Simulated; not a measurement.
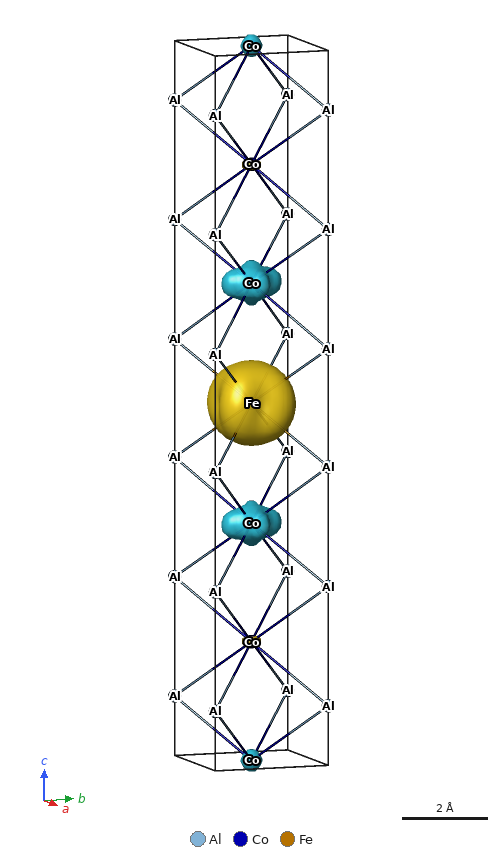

*Al6FeCo5. Isosurfaces of the spin density (up minus down) at +0.01 (yellow) and −0.01 e/Å³ (cyan), seen slightly off an axis. Sticks mark near contacts.*

Space group P4/mmm; a structure generated by program, which may or may not match a known phase; spin-polarised.

Theory: DFT PBE, scalar-relativistic, plane waves, PAW.

The density is the valence pseudo-density of a PAW calculation; it isn't the true density close to the nuclei.

Where is the spin, and how is it ordered?

Answer. The largest spin moments sit on Fe: +0.4 μB in one cell of 12 atoms: parallel main moments, as they must be, since the calculation's own cell holds one magnetic site. The cell of the calculation (12 atoms) carries 0.3 μB of net spin moment.

Run time: the PBE cell relaxation behind this (12 atoms in its input) needed 80 s of wall time on 4 threads of Intel Xeon 6975P-C (Granite Rapids), with a peak memory of 1.7 GiB. The host was shared, so the time is rough. The program was a development build.
